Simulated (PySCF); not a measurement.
# C₆F₆, SMILES `Fc1c(F)c(F)c(F)c(F)c1F`: electronic structure

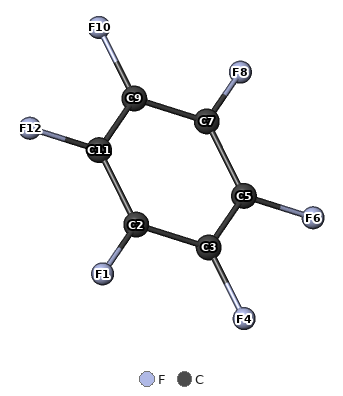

The molecule, with its atoms numbered as below. No frequency check shows the geometry to be a minimum.

Geometry (Å), atoms numbered from 1:

```
F1       1.9252    1.9252    0.0000
C2       0.9850    0.9851    0.0000
C3      -0.3605    1.3456    0.0000
F4      -0.7047    2.6298    0.0000
C5      -1.3455    0.3606    0.0000
F6      -2.6298    0.7046    0.0000
C7      -0.9850   -0.9851    0.0000
F8      -1.9252   -1.9252    0.0000
C9       0.3606   -1.3455    0.0000
F10      0.7046   -2.6298    0.0000
C11      1.3456   -0.3605    0.0000
F12      2.6298   -0.7047    0.0000
```

### 1. Bonding charge

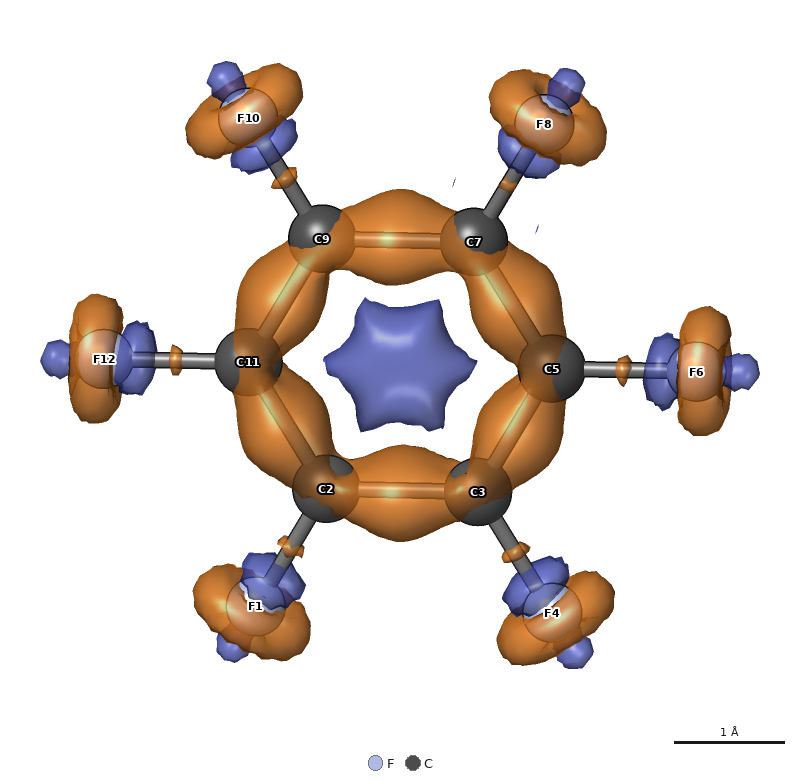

Deformation density (molecule less spherical, spin-averaged free atoms at the same positions), surfaces at ±0.15 e/Å³; orange: gain, blue: loss.

Level of theory: BLYP/def2-SVP (PySCF), at a geometry from GFN2-xTB.

Q: Describe the bonding that the map shows.

A: C2–C3, C3–C5, C7–C9, C9–C11 and 2 more like them: +0.65 e/Å³ at the bond critical point (bond length 1.39 Å, Mayer order 1.3). F1–C2, C3–F4, C5–F6, C7–F8 and 2 more like them: +0.01 e/Å³ at the bond critical point (bond length 1.33 Å, Mayer order 1.2); up to 0.6 Å beside the axis the gain reaches +0.21 e/Å³. In all, 2.8 electrons gather in the regions of gain relative to the promolecule. A small or negative value marks a very polar bond, one between electron-rich atoms, whose free-atom densities already overlap strongly, a long bond to a heavier atom, or a closed-shell contact such as a hydrogen bond.

Q: Where do the Hirshfeld charges lie?

A: The highest Hirshfeld charge is on C2, C3, C5, C7, C9 and C11 (+0.05 e), the lowest on F1, F4, F6, F8, F10 and F12 (−0.05 e).

### 2. Local ionisation energy

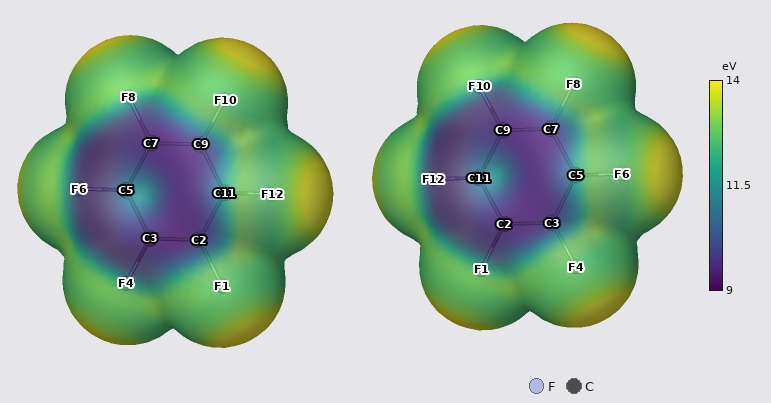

Average local ionisation energy on the surface of electron density 0.001 a.u. (back view left, front view right).

Q: Locate the minima of the map.

A: The lowest value is 9.3 eV, off the C5–C7 bond (2.0 to 2.1 Å from its atoms), and at like points elsewhere. For comparison, the highest occupied orbital lies at −6.3 eV.

Q: What volume does the surface enclose, and what is the dipole moment?

A: About 138 Å³; the dipole moment is 0.0 D.

### 3. In an electric field

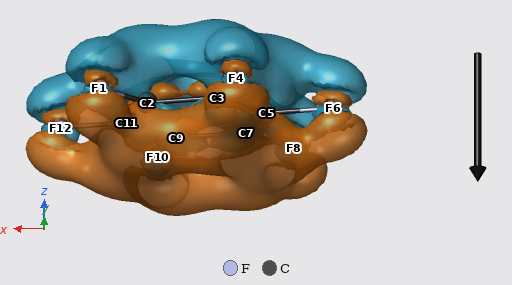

Change of the electron density in a uniform field of 0.41 V/Å along −z (arrow), surfaces at ±0.0015 e/Å³ (light blue: gain, orange: loss).

Method: TPSSh/def2-SVP; geometry: GFN2-xTB; program: PySCF. A basis without diffuse functions makes polarisabilities too small.

Q: What dipole is induced, and what polarisability does it imply?

A: The induced dipole is 0.63 D (along the field); α along this axis, from the fields in both directions, is 31 bohr³ (4.6 Å³).

Q: Which atoms gain and lose the most charge?

A: Hardly any: no atom's Hirshfeld charge changes by as much as 0.002 e. The density shifts from one side of each atom to the other; 0.081 electrons are displaced in all.

### 4. Localised orbitals

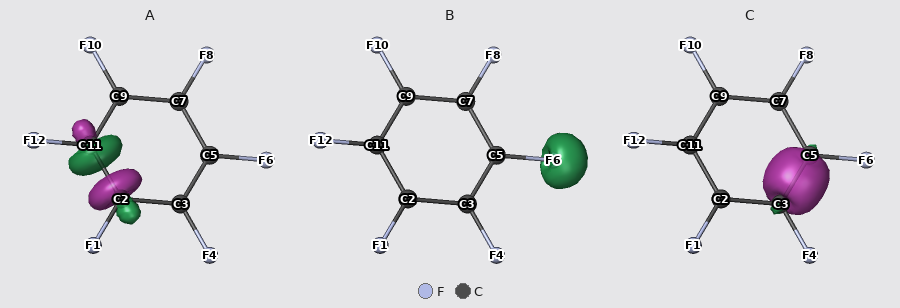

Intrinsic bond orbitals (IBO), occupied and valence-virtual; each surface holds about 70 % of the orbital's density. Energies are diagonal elements of the Fock matrix.

Level of theory: BP86/6-31+G* (PySCF), at a geometry from GFN2-xTB.

Q: Name the orbitals, with their atomic make-up and energies.

A: By panel:
- A: σ* orbital C2–C11 (C2 49 %, C11 49 %; 11.0 eV)
- B: lone pair on F6 (sp0.4-type) (F6 100 %; −22.9 eV)
- C: σ bond C3–C5 (C3 50 %, C5 50 %; −17.8 eV)

Q: Which has the smallest and which the largest spatial spread?

A: Smallest: B (0.60 Å); largest: A (0.95 Å).

Q: How do all the valence pairs divide up?

A: 33 pairs: 18 lone pairs, 12 σ bonds and 3 delocalised π orbitals.

Time and hardware: 3 timed runs behind this (inputs of 12 atoms) needed 60 s to 4.2 min of wall time each, on one thread of Arm Neoverse N1. The hosts were shared with other jobs.
